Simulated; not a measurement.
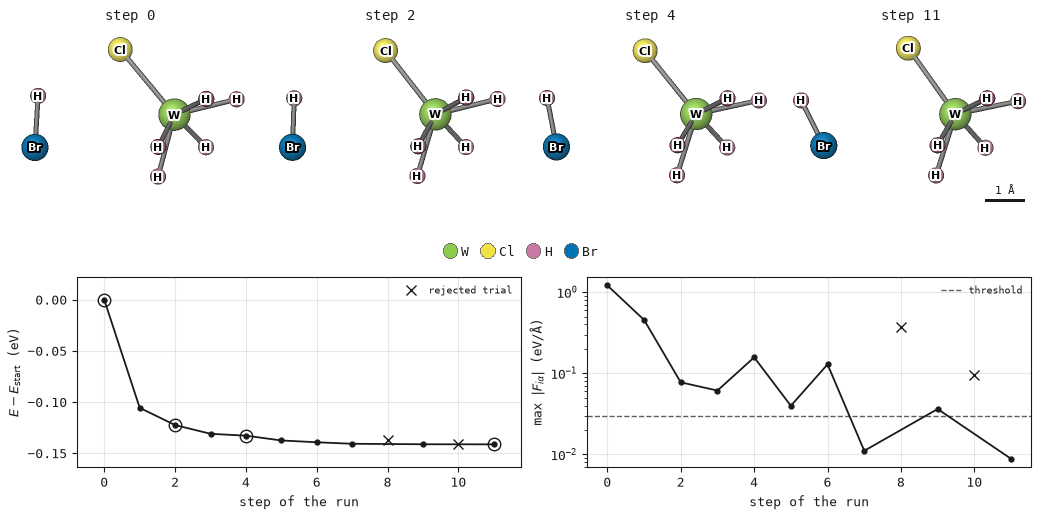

Frames of a relaxation of WH6BrCl, marked on the history of the run. The picture is a ball-and-stick view, seen at a tilt.

The run was meant to prepare an end point of a later path (reaction) calculation, from a guessed geometry; whether the relaxed structure still is that end point isn't judged here.

Theory: RKS PBE0-D4/def2-SVP. Settings: no spin polarisation; force threshold 0.03 eV/Å; at most 50 steps.

> Describe the path.

The largest move after the best rigid fit is that of an H atom, 0.46 Å. Largest moves by element: H 0.46 Å, Br 0.24 Å, Cl 0.21 Å, W 0.03 Å. Among the contacts that change: Br–W 3.768 → 3.552 Å, Cl–W 2.350 → 2.257 Å, Br–H 1.499 → 1.425 Å, H–W 1.669 → 1.675 Å. Bond angles that change, for instance: Cl–W–H 111.4° → 109.2°. Over 9 accepted moves (11 points after the start) the energy falls by 0.141 eV. Largest force component: 1.2 eV/Å at the start, 0.0088 eV/Å at the end. The line search rejected the trial steps at points 8, 10 of the run, counted from 0. The forces were under the threshold at step 7 (counted from 0), but the run went on from there. From step 0 to 2: the Cl atom moves most (0.14 Å), energy −0.122 eV. From step 2 to 4: an H atom moves most (0.18 Å), energy −0.010 eV. From step 4 to 11: the Br atom moves most (0.20 Å), energy −0.008 eV.

Limits of the set-up: the start holds two separate molecules, 2.6 Å apart at their closest, whose relative position is a soft coordinate.

Time and hardware: the PBE0-D4/def2-SVP relaxation behind this (9 atoms in its input) needed 51 s (wall time) on 2 threads of AMD EPYC 7R43 (Zen 3), with a peak memory of 0.29 GiB. The command was `dft run input.yaml --threads 2 --pin off --max-ram 3072MiB --backend cpu --events-out ev --progress --plain --runs-dir out`. The host was shared, so the time is rough. The program was a development build.
